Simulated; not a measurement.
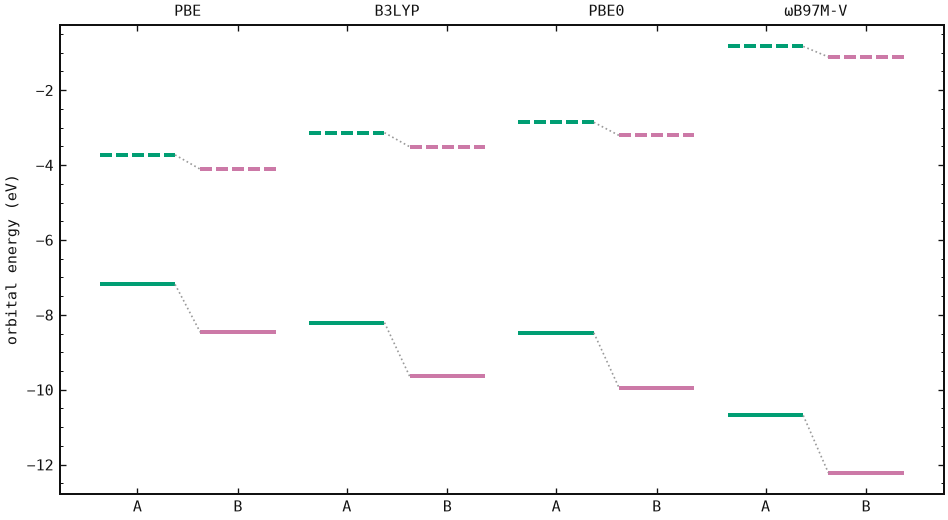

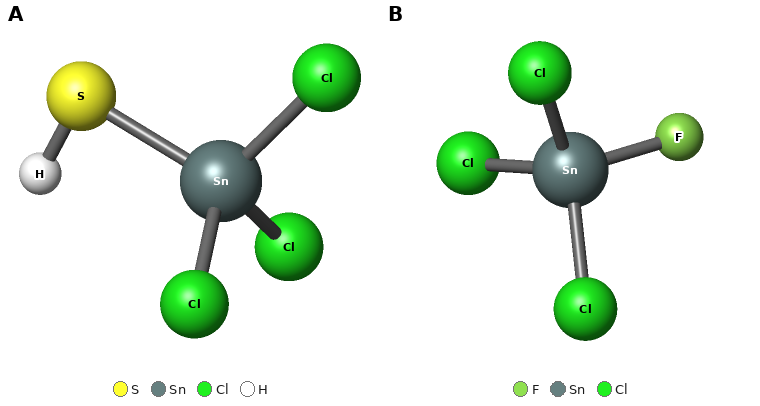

One change: A, SnHSCl₃ (SMILES [SH][Sn]([Cl])([Cl])[Cl]), becomes B, SnCl₃F (SMILES [F][Sn]([Cl])([Cl])[Cl]). SH on Sn is replaced by F. HOMO (solid) and LUMO (dashed) computed in def2-TZVPP at PBE0-D4/def2-TZVP geometries, both minima by their frequencies, gas phase.

> What does the change do to HOMO and LUMO?

PBE: the HOMO falls by 1.28 eV, the LUMO falls by 0.38 eV, and the separation goes from 3.46 to 4.35 eV. B3LYP: the HOMO falls by 1.43 eV, the LUMO falls by 0.37 eV, and the separation goes from 5.07 to 6.13 eV. PBE0: the HOMO falls by 1.47 eV, the LUMO falls by 0.35 eV, and the separation goes from 5.62 to 6.74 eV. ωB97M-V: the HOMO falls by 1.53 eV, the LUMO falls by 0.28 eV, and the separation goes from 9.85 to 11.11 eV.

> Do the functionals agree on the effect?

They agree on the direction for both levels; the HOMO shift lies between −1.53 and −1.28 eV and the LUMO shift between −0.38 and −0.28 eV, while the separations themselves differ by up to 6.8 eV between functionals.

Caveats: core potentials past krypton; spin-orbit coupling is left out, and with Sn it can shift these values.
